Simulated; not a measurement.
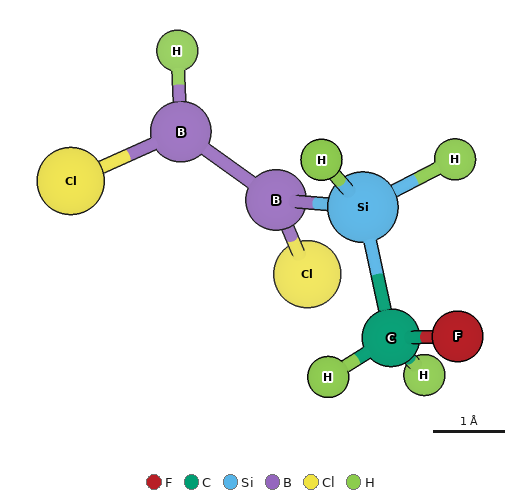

**Figure 1.** The structure as given in the input (ball-and-stick view, seen at a tilt).

## Molecular dynamics, with input and output: CH$_{5}$B$_{2}$Cl$_{2}$FSi (part 1 of 4)

CH$_{5}$B$_{2}$Cl$_{2}$FSi, computed with RKS r2SCAN-D4/6-31G.

It belongs to a series of runs on one base structure; here: dynamics from the start.

The input
```yaml
crystal:
  periodic: [false, false, false]
  atoms:
    - { symbol: F, position_ang: [1.67493, -2.685504, 0.792655] }
    - { symbol: C, position_ang: [0.57359, -1.758421, 0.97974] }
    - { symbol: Si, position_ang: [0.62111, -0.513364, -0.507171] }
    - { symbol: B, position_ang: [-0.959346, 0.770659, -0.416515] }
    - { symbol: Cl, position_ang: [-2.59101, 0.032344, -0.085483] }
    - { symbol: B, position_ang: [-0.79534, 2.409199, -0.613688] }
    - { symbol: Cl, position_ang: [-0.43467, 3.40111, 0.862548] }
    - { symbol: H, position_ang: [-0.356611, -2.338522, 0.997608] }
    - { symbol: H, position_ang: [0.715459, -1.263718, 1.947231] }
    - { symbol: H, position_ang: [1.945918, 0.196214, -0.501356] }
    - { symbol: H, position_ang: [0.508034, -1.318493, -1.777747] }
    - { symbol: H, position_ang: [-0.824865, 3.013496, -1.643823] }
basis:
  gaussian: { orbitals: "6-31G" }
hamiltonian:
  xc: r2scan
  dispersion: d4
md:
  timestep: 0.5
  n_steps: 221
  ensemble: nvt_nose_hoover
  temperature: 400.0
  initial_velocities: maxwell_boltzmann
  seed: 792493
  nose_hoover: { tau: 100.0, chain_length: 3 }
```

Command:
```bash
dft run input.yaml --threads 2 --pin off --max-ram 3072MiB --backend cpu --events-out ev --progress --plain --runs-dir out
```

Output
```
Engine: dft, aarch64-unknown-linux-gnu
Functional definition: r2SCAN
  parameter k0 = 0.174
  parameter k1 = 0.065
  parameter a1 = 4.9479
  exchange = r2scan_x(k0 = k0, k1 = k1, a1 = a1)
  correlation = r2scan_c
1110 factors; integrals over basis functions are off by at most 2.3e-4 eV
mean field evaluation 1: about -38100.2255 eV, gradient 2.8e1 eV
mean field evaluation 2: about -38099.1818 eV, gradient 3.5e1 eV
mean field evaluation 4: about -38102.1923 eV, gradient 2.1e0 eV
mean field evaluation 8: about -38102.1965 eV, gradient 4.0e-2 eV
mean field evaluation 16: about -38102.1965 eV, gradient 1.5e-5 eV
mean field -38102.19651776 eV, -1400.2298954312 hartree, gradient 1.5e-5 eV, S^2 0.000000; 0 other end points of the search recorded, 0 dependent functions left out
the calculation of the forces begins
reference -38102.19652790 eV, -1400.2298958041 hartree; 39, 39 occupied and 46, 46 virtual orbitals, 1110 factors
md step     0: t =     0.00 fs  T =   400.0 K  F+E_penalty+E_count = -38102.28137689 eV  E_kin = 0.517040 eV  conserved = -38101.76433689 eV  (26 SCF iters)
these checks for a lower state are left out or cut short: starts, cluster_reference, orbital_swaps, neighbouring_geometries, increment
1110 factors; integrals over basis functions are off by at most 2.3e-4 eV
mean field -38102.19214122 eV, -1400.2297345964 hartree, gradient 8.6e-5 eV, S^2 0.000000; 0 other end points of the search recorded, 0 dependent functions left out
the calculation of the forces begins
reference -38102.19215137 eV, -1400.2297349694 hartree; 39, 39 occupied and 46, 46 virtual orbitals, 1110 factors
md step     1: t =     0.50 fs  T =   396.6 K  F+E_penalty+E_count = -38102.27697201 eV  E_kin = 0.512661 eV  conserved = -38101.76431119 eV  (26 SCF iters)
[... from here on the SCF iterations and repeated set-up lines of each step are left out, up to the last step ...]
md step     2: t =     1.00 fs  T =   385.2 K  F+E_penalty+E_count = -38102.26203799 eV  E_kin = 0.497874 eV  conserved = -38101.76416451 eV  (26 SCF iters)
md step     3: t =     1.50 fs  T =   367.5 K  F+E_penalty+E_count = -38102.23895616 eV  E_kin = 0.475029 eV  conserved = -38101.76392908 eV  (27 SCF iters)
md step     4: t =     2.00 fs  T =   346.4 K  F+E_penalty+E_count = -38102.21146347 eV  E_kin = 0.447798 eV  conserved = -38101.76366996 eV  (27 SCF iters)
md step     5: t =     2.50 fs  T =   325.1 K  F+E_penalty+E_count = -38102.18363326 eV  E_kin = 0.420180 eV  conserved = -38101.76346341 eV  (27 SCF iters)
md step     6: t =     3.00 fs  T =   305.9 K  F+E_penalty+E_count = -38102.15872022 eV  E_kin = 0.395379 eV  conserved = -38101.76336085 eV  (27 SCF iters)
md step     7: t =     3.50 fs  T =   290.1 K  F+E_penalty+E_count = -38102.13837320 eV  E_kin = 0.375038 eV  conserved = -38101.76336770 eV  (27 SCF iters)
md step     8: t =     4.00 fs  T =   277.8 K  F+E_penalty+E_count = -38102.12253088 eV  E_kin = 0.359132 eV  conserved = -38101.76344960 eV  (27 SCF iters)
md step     9: t =     4.50 fs  T =   268.0 K  F+E_penalty+E_count = -38102.10993876 eV  E_kin = 0.346457 eV  conserved = -38101.76355415 eV  (27 SCF iters)
md step    10: t =     5.00 fs  T =   259.5 K  F+E_penalty+E_count = -38102.09894855 eV  E_kin = 0.335411 eV  conserved = -38101.76363716 eV  (27 SCF iters)
md step    11: t =     5.50 fs  T =   251.2 K  F+E_penalty+E_count = -38102.08821617 eV  E_kin = 0.324674 eV  conserved = -38101.76367441 eV  (28 SCF iters)
md step    12: t =     6.00 fs  T =   242.6 K  F+E_penalty+E_count = -38102.07709381 eV  E_kin = 0.313600 eV  conserved = -38101.76366337 eV  (27 SCF iters)
md step    13: t =     6.50 fs  T =   233.9 K  F+E_penalty+E_count = -38102.06569177 eV  E_kin = 0.302288 eV  conserved = -38101.76361468 eV  (27 SCF iters)
md step    14: t =     7.00 fs  T =   225.5 K  F+E_penalty+E_count = -38102.05470931 eV  E_kin = 0.291419 eV  conserved = -38101.76354812 eV  (27 SCF iters)
md step    15: t =     7.50 fs  T =   218.1 K  F+E_penalty+E_count = -38102.04513529 eV  E_kin = 0.281960 eV  conserved = -38101.76348419 eV  (27 SCF iters)
md step    16: t =     8.00 fs  T =   212.6 K  F+E_penalty+E_count = -38102.03792301 eV  E_kin = 0.274847 eV  conserved = -38101.76344076 eV  (23 SCF iters)
md step    17: t =     8.50 fs  T =   209.4 K  F+E_penalty+E_count = -38102.03370754 eV  E_kin = 0.270704 eV  conserved = -38101.76342972 eV  (23 SCF iters)
md step    18: t =     9.00 fs  T =   208.6 K  F+E_penalty+E_count = -38102.03262257 eV  E_kin = 0.269662 eV  conserved = -38101.76345391 eV  (27 SCF iters)
md step    19: t =     9.50 fs  T =   209.9 K  F+E_penalty+E_count = -38102.03426235 eV  E_kin = 0.271324 eV  conserved = -38101.76350547 eV  (27 SCF iters)
md step    20: t =    10.00 fs  T =   212.7 K  F+E_penalty+E_count = -38102.03781365 eV  E_kin = 0.274895 eV  conserved = -38101.76356587 eV  (27 SCF iters)
md step    21: t =    10.50 fs  T =   216.2 K  F+E_penalty+E_count = -38102.04234731 eV  E_kin = 0.279473 eV  conserved = -38101.76361045 eV  (27 SCF iters)
md step    22: t =    11.00 fs  T =   220.0 K  F+E_penalty+E_count = -38102.04719573 eV  E_kin = 0.284412 eV  conserved = -38101.76361722 eV  (27 SCF iters)
md step    23: t =    11.50 fs  T =   224.1 K  F+E_penalty+E_count = -38102.05227506 eV  E_kin = 0.289633 eV  conserved = -38101.76358023 eV  (27 SCF iters)
md step    24: t =    12.00 fs  T =   228.8 K  F+E_penalty+E_count = -38102.05816382 eV  E_kin = 0.295698 eV  conserved = -38101.76351742 eV  (26 SCF iters)
md step    25: t =    12.50 fs  T =   234.8 K  F+E_penalty+E_count = -38102.06581138 eV  E_kin = 0.303516 eV  conserved = -38101.76346972 eV  (27 SCF iters)
md step    26: t =    13.00 fs  T =   242.7 K  F+E_penalty+E_count = -38102.07591563 eV  E_kin = 0.313742 eV  conserved = -38101.76348117 eV  (30 SCF iters)
md step    27: t =    13.50 fs  T =   252.3 K  F+E_penalty+E_count = -38102.08825173 eV  E_kin = 0.326128 eV  conserved = -38101.76357549 eV  (31 SCF iters)
md step    28: t =    14.00 fs  T =   262.4 K  F+E_penalty+E_count = -38102.10132986 eV  E_kin = 0.339201 eV  conserved = -38101.76373700 eV  (31 SCF iters)
md step    29: t =    14.50 fs  T =   271.2 K  F+E_penalty+E_count = -38102.11263859 eV  E_kin = 0.350498 eV  conserved = -38101.76391617 eV  (31 SCF iters)
md step    30: t =    15.00 fs  T =   276.4 K  F+E_penalty+E_count = -38102.11939930 eV  E_kin = 0.357300 eV  conserved = -38101.76405326 eV  (30 SCF iters)
md step    31: t =    15.50 fs  T =   276.6 K  F+E_penalty+E_count = -38102.11948662 eV  E_kin = 0.357523 eV  conserved = -38101.76410287 eV  (31 SCF iters)
md step    32: t =    16.00 fs  T =   271.1 K  F+E_penalty+E_count = -38102.11213307 eV  E_kin = 0.350413 eV  conserved = -38101.76404893 eV  (30 SCF iters)
md step    33: t =    16.50 fs  T =   260.6 K  F+E_penalty+E_count = -38102.09819411 eV  E_kin = 0.336809 eV  conserved = -38101.76390348 eV  (30 SCF iters)
md step    34: t =    17.00 fs  T =   246.8 K  F+E_penalty+E_count = -38102.07996721 eV  E_kin = 0.318973 eV  conserved = -38101.76369945 eV  (30 SCF iters)
md step    35: t =    17.50 fs  T =   232.2 K  F+E_penalty+E_count = -38102.06067803 eV  E_kin = 0.300085 eV  conserved = -38101.76348050 eV  (30 SCF iters)
md step    36: t =    18.00 fs  T =   219.4 K  F+E_penalty+E_count = -38102.04379058 eV  E_kin = 0.283564 eV  conserved = -38101.76329186 eV  (30 SCF iters)
md step    37: t =    18.50 fs  T =   210.7 K  F+E_penalty+E_count = -38102.03228889 eV  E_kin = 0.272359 eV  conserved = -38101.76317187 eV  (23 SCF iters)
md step    38: t =    19.00 fs  T =   207.6 K  F+E_penalty+E_count = -38102.02806546 eV  E_kin = 0.268339 eV  conserved = -38101.76314556 eV  (26 SCF iters)
md step    39: t =    19.50 fs  T =   210.4 K  F+E_penalty+E_count = -38102.03153208 eV  E_kin = 0.271918 eV  conserved = -38101.76321796 eV  (23 SCF iters)
md step    40: t =    20.00 fs  T =   218.1 K  F+E_penalty+E_count = -38102.04154630 eV  E_kin = 0.281974 eV  conserved = -38101.76337158 eV  (30 SCF iters)
md step    41: t =    20.50 fs  T =   229.1 K  F+E_penalty+E_count = -38102.05569094 eV  E_kin = 0.296132 eV  conserved = -38101.76356933 eV  (30 SCF iters)
md step    42: t =    21.00 fs  T =   240.9 K  F+E_penalty+E_count = -38102.07086606 eV  E_kin = 0.311345 eV  conserved = -38101.76376078 eV  (30 SCF iters)
md step    43: t =    21.50 fs  T =   251.2 K  F+E_penalty+E_count = -38102.08407490 eV  E_kin = 0.324664 eV  conserved = -38101.76389594 eV  (30 SCF iters)
md step    44: t =    22.00 fs  T =   258.4 K  F+E_penalty+E_count = -38102.09319985 eV  E_kin = 0.334006 eV  conserved = -38101.76394018 eV  (30 SCF iters)
md step    45: t =    22.50 fs  T =   262.0 K  F+E_penalty+E_count = -38102.09752955 eV  E_kin = 0.338660 eV  conserved = -38101.76388890 eV  (27 SCF iters)
md step    46: t =    23.00 fs  T =   262.5 K  F+E_penalty+E_count = -38102.09782291 eV  E_kin = 0.339351 eV  conserved = -38101.76377198 eV  (27 SCF iters)
md step    47: t =    23.50 fs  T =   261.3 K  F+E_penalty+E_count = -38102.09584408 eV  E_kin = 0.337787 eV  conserved = -38101.76364394 eV  (27 SCF iters)
md step    48: t =    24.00 fs  T =   259.8 K  F+E_penalty+E_count = -38102.09353409 eV  E_kin = 0.335855 eV  conserved = -38101.76355817 eV  (27 SCF iters)
md step    49: t =    24.50 fs  T =   259.0 K  F+E_penalty+E_count = -38102.09220127 eV  E_kin = 0.334836 eV  conserved = -38101.76354031 eV  (27 SCF iters)
md step    50: t =    25.00 fs  T =   259.2 K  F+E_penalty+E_count = -38102.09212379 eV  E_kin = 0.335022 eV  conserved = -38101.76357958 eV  (26 SCF iters)
md step    51: t =    25.50 fs  T =   259.8 K  F+E_penalty+E_count = -38102.09271134 eV  E_kin = 0.335860 eV  conserved = -38101.76363782 eV  (26 SCF iters)
md step    52: t =    26.00 fs  T =   260.3 K  F+E_penalty+E_count = -38102.09306270 eV  E_kin = 0.336489 eV  conserved = -38101.76367626 eV  (26 SCF iters)
md step    53: t =    26.50 fs  T =   260.2 K  F+E_penalty+E_count = -38102.09255495 eV  E_kin = 0.336306 eV  conserved = -38101.76367446 eV  (26 SCF iters)
md step    54: t =    27.00 fs  T =   259.4 K  F+E_penalty+E_count = -38102.09117442 eV  E_kin = 0.335293 eV  conserved = -38101.76363443 eV  (27 SCF iters)
md step    55: t =    27.50 fs  T =   258.4 K  F+E_penalty+E_count = -38102.08950254 eV  E_kin = 0.334014 eV  conserved = -38101.76357511 eV  (26 SCF iters)
md step    56: t =    28.00 fs  T =   257.9 K  F+E_penalty+E_count = -38102.08843978 eV  E_kin = 0.333345 eV  conserved = -38101.76352011 eV  (27 SCF iters)
md step    57: t =    28.50 fs  T =   258.5 K  F+E_penalty+E_count = -38102.08883148 eV  E_kin = 0.334111 eV  conserved = -38101.76349097 eV  (27 SCF iters)
md step    58: t =    29.00 fs  T =   260.5 K  F+E_penalty+E_count = -38102.09112663 eV  E_kin = 0.336749 eV  conserved = -38101.76350167 eV  (27 SCF iters)
md step    59: t =    29.50 fs  T =   263.9 K  F+E_penalty+E_count = -38102.09515554 eV  E_kin = 0.341087 eV  conserved = -38101.76355631 eV  (27 SCF iters)
md step    60: t =    30.00 fs  T =   267.9 K  F+E_penalty+E_count = -38102.10006338 eV  E_kin = 0.346277 eV  conserved = -38101.76364853 eV  (27 SCF iters)
md step    61: t =    30.50 fs  T =   271.5 K  F+E_penalty+E_count = -38102.10440975 eV  E_kin = 0.350897 eV  conserved = -38101.76376201 eV  (27 SCF iters)
md step    62: t =    31.00 fs  T =   273.2 K  F+E_penalty+E_count = -38102.10642901 eV  E_kin = 0.353202 eV  conserved = -38101.76387213 eV  (27 SCF iters)
md step    63: t =    31.50 fs  T =   272.0 K  F+E_penalty+E_count = -38102.10442776 eV  E_kin = 0.351527 eV  conserved = -38101.76394873 eV  (30 SCF iters)
md step    64: t =    32.00 fs  T =   266.7 K  F+E_penalty+E_count = -38102.09726850 eV  E_kin = 0.344761 eV  conserved = -38101.76396029 eV  (31 SCF iters)
md step    65: t =    32.50 fs  T =   257.5 K  F+E_penalty+E_count = -38102.08485026 eV  E_kin = 0.332817 eV  conserved = -38101.76388562 eV  (30 SCF iters)
md step    66: t =    33.00 fs  T =   245.2 K  F+E_penalty+E_count = -38102.06842528 eV  E_kin = 0.316943 eV  conserved = -38101.76372493 eV  (30 SCF iters)
md step    67: t =    33.50 fs  T =   231.8 K  F+E_penalty+E_count = -38102.05057095 eV  E_kin = 0.299679 eV  conserved = -38101.76351008 eV  (30 SCF iters)
md step    68: t =    34.00 fs  T =   220.0 K  F+E_penalty+E_count = -38102.03468110 eV  E_kin = 0.284362 eV  conserved = -38101.76330083 eV  (30 SCF iters)
md step    69: t =    34.50 fs  T =   212.1 K  F+E_penalty+E_count = -38102.02402454 eV  E_kin = 0.274192 eV  conserved = -38101.76316857 eV  (30 SCF iters)
md step    70: t =    35.00 fs  T =   209.8 K  F+E_penalty+E_count = -38102.02065346 eV  E_kin = 0.271178 eV  conserved = -38101.76316388 eV  (24 SCF iters)
md step    71: t =    35.50 fs  T =   213.1 K  F+E_penalty+E_count = -38102.02463234 eV  E_kin = 0.275390 eV  conserved = -38101.76329104 eV  (30 SCF iters)
md step    72: t =    36.00 fs  T =   220.4 K  F+E_penalty+E_count = -38102.03397186 eV  E_kin = 0.284892 eV  conserved = -38101.76350498 eV  (30 SCF iters)
md step    73: t =    36.50 fs  T =   229.3 K  F+E_penalty+E_count = -38102.04531559 eV  E_kin = 0.296406 eV  conserved = -38101.76373250 eV  (31 SCF iters)
md step    74: t =    37.00 fs  T =   237.0 K  F+E_penalty+E_count = -38102.05505600 eV  E_kin = 0.306393 eV  conserved = -38101.76390570 eV  (30 SCF iters)
md step    75: t =    37.50 fs  T =   241.4 K  F+E_penalty+E_count = -38102.06039236 eV  E_kin = 0.312088 eV  conserved = -38101.76398472 eV  (30 SCF iters)
md step    76: t =    38.00 fs  T =   241.5 K  F+E_penalty+E_count = -38102.05997234 eV  E_kin = 0.312138 eV  conserved = -38101.76396358 eV  (29 SCF iters)
md step    77: t =    38.50 fs  T =   237.3 K  F+E_penalty+E_count = -38102.05401394 eV  E_kin = 0.306732 eV  conserved = -38101.76386288 eV  (27 SCF iters)
md step    78: t =    39.00 fs  T =   230.0 K  F+E_penalty+E_count = -38102.04401075 eV  E_kin = 0.297323 eV  conserved = -38101.76371648 eV  (29 SCF iters)
md step    79: t =    39.50 fs  T =   221.3 K  F+E_penalty+E_count = -38102.03220896 eV  E_kin = 0.286115 eV  conserved = -38101.76356109 eV  (30 SCF iters)
md step    80: t =    40.00 fs  T =   213.1 K  F+E_penalty+E_count = -38102.02102680 eV  E_kin = 0.275496 eV  conserved = -38101.76342872 eV  (29 SCF iters)
md step    81: t =    40.50 fs  T =   207.0 K  F+E_penalty+E_count = -38102.01253963 eV  E_kin = 0.267517 eV  conserved = -38101.76334312 eV  (29 SCF iters)
md step    82: t =    41.00 fs  T =   203.9 K  F+E_penalty+E_count = -38102.00809868 eV  E_kin = 0.263523 eV  conserved = -38101.76331616 eV  (29 SCF iters)
md step    83: t =    41.50 fs  T =   204.2 K  F+E_penalty+E_count = -38102.00813033 eV  E_kin = 0.263947 eV  conserved = -38101.76334894 eV  (30 SCF iters)
md step    84: t =    42.00 fs  T =   207.6 K  F+E_penalty+E_count = -38102.01213171 eV  E_kin = 0.268305 eV  conserved = -38101.76342768 eV  (30 SCF iters)
md step    85: t =    42.50 fs  T =   213.1 K  F+E_penalty+E_count = -38102.01888401 eV  E_kin = 0.275409 eV  conserved = -38101.76352835 eV  (29 SCF iters)
md step    86: t =    43.00 fs  T =   219.5 K  F+E_penalty+E_count = -38102.02684691 eV  E_kin = 0.283755 eV  conserved = -38101.76361839 eV  (29 SCF iters)
md step    87: t =    43.50 fs  T =   225.9 K  F+E_penalty+E_count = -38102.03466344 eV  E_kin = 0.292015 eV  conserved = -38101.76366861 eV  (30 SCF iters)
md step    88: t =    44.00 fs  T =   231.7 K  F+E_penalty+E_count = -38102.04160738 eV  E_kin = 0.299478 eV  conserved = -38101.76366425 eV  (29 SCF iters)
md step    89: t =    44.50 fs  T =   236.9 K  F+E_penalty+E_count = -38102.04777830 eV  E_kin = 0.306228 eV  conserved = -38101.76361967 eV  (27 SCF iters)
md step    90: t =    45.00 fs  T =   242.1 K  F+E_penalty+E_count = -38102.05387853 eV  E_kin = 0.312928 eV  conserved = -38101.76357369 eV  (27 SCF iters)
md step    91: t =    45.50 fs  T =   247.8 K  F+E_penalty+E_count = -38102.06061985 eV  E_kin = 0.320246 eV  conserved = -38101.76357067 eV  (28 SCF iters)
md step    92: t =    46.00 fs  T =   253.9 K  F+E_penalty+E_count = -38102.06805099 eV  E_kin = 0.328209 eV  conserved = -38101.76363310 eV  (27 SCF iters)
md step    93: t =    46.50 fs  T =   259.9 K  F+E_penalty+E_count = -38102.07522327 eV  E_kin = 0.335887 eV  conserved = -38101.76374405 eV  (27 SCF iters)
md step    94: t =    47.00 fs  T =   264.3 K  F+E_penalty+E_count = -38102.08045141 eV  E_kin = 0.341641 eV  conserved = -38101.76385351 eV  (27 SCF iters)
md step    95: t =    47.50 fs  T =   266.0 K  F+E_penalty+E_count = -38102.08206078 eV  E_kin = 0.343846 eV  conserved = -38101.76390779 eV  (27 SCF iters)
md step    96: t =    48.00 fs  T =   264.3 K  F+E_penalty+E_count = -38102.07920564 eV  E_kin = 0.341679 eV  conserved = -38101.76387667 eV  (26 SCF iters)
md step    97: t =    48.50 fs  T =   259.6 K  F+E_penalty+E_count = -38102.07234307 eV  E_kin = 0.335584 eV  conserved = -38101.76376484 eV  (27 SCF iters)
md step    98: t =    49.00 fs  T =   253.2 K  F+E_penalty+E_count = -38102.06317749 eV  E_kin = 0.327226 eV  conserved = -38101.76360624 eV  (27 SCF iters)
md step    99: t =    49.50 fs  T =   246.8 K  F+E_penalty+E_count = -38102.05415599 eV  E_kin = 0.319003 eV  conserved = -38101.76344721 eV  (28 SCF iters)
md step   100: t =    50.00 fs  T =   242.4 K  F+E_penalty+E_count = -38102.04775277 eV  E_kin = 0.313348 eV  conserved = -38101.76333133 eV  (28 SCF iters)
md step   101: t =    50.50 fs  T =   241.4 K  F+E_penalty+E_count = -38102.04578968 eV  E_kin = 0.312063 eV  conserved = -38101.76328704 eV  (27 SCF iters)
md step   102: t =    51.00 fs  T =   244.4 K  F+E_penalty+E_count = -38102.04897633 eV  E_kin = 0.315856 eV  conserved = -38101.76332343 eV  (27 SCF iters)
md step   103: t =    51.50 fs  T =   250.8 K  F+E_penalty+E_count = -38102.05674867 eV  E_kin = 0.324183 eV  conserved = -38101.76343146 eV  (29 SCF iters)
md step   104: t =    52.00 fs  T =   259.5 K  F+E_penalty+E_count = -38102.06739911 eV  E_kin = 0.335368 eV  conserved = -38101.76358780 eV  (29 SCF iters)
md step   105: t =    52.50 fs  T =   268.4 K  F+E_penalty+E_count = -38102.07843809 eV  E_kin = 0.346956 eV  conserved = -38101.76376024 eV  (29 SCF iters)
md step   106: t =    53.00 fs  T =   275.6 K  F+E_penalty+E_count = -38102.08710559 eV  E_kin = 0.356222 eV  conserved = -38101.76391290 eV  (27 SCF iters)
md step   107: t =    53.50 fs  T =   279.1 K  F+E_penalty+E_count = -38102.09095127 eV  E_kin = 0.360742 eV  conserved = -38101.76401047 eV  (27 SCF iters)
md step   108: t =    54.00 fs  T =   277.7 K  F+E_penalty+E_count = -38102.08840207 eV  E_kin = 0.358961 eV  conserved = -38101.76402462 eV  (28 SCF iters)
md step   109: t =    54.50 fs  T =   271.3 K  F+E_penalty+E_count = -38102.07921069 eV  E_kin = 0.350630 eV  conserved = -38101.76394240 eV  (27 SCF iters)
md step   110: t =    55.00 fs  T =   260.7 K  F+E_penalty+E_count = -38102.06464539 eV  E_kin = 0.336990 eV  conserved = -38101.76377732 eV  (27 SCF iters)
md step   111: t =    55.50 fs  T =   248.0 K  F+E_penalty+E_count = -38102.04727441 eV  E_kin = 0.320560 eV  conserved = -38101.76357071 eV  (27 SCF iters)
```

Cost: the r2SCAN-D4/6-31G dynamics run behind this (12 atoms in its input) took 33 min on 2 threads of Arm Neoverse N1, with a peak memory of 0.18 GiB. The host was shared with other jobs. The program was a development build.
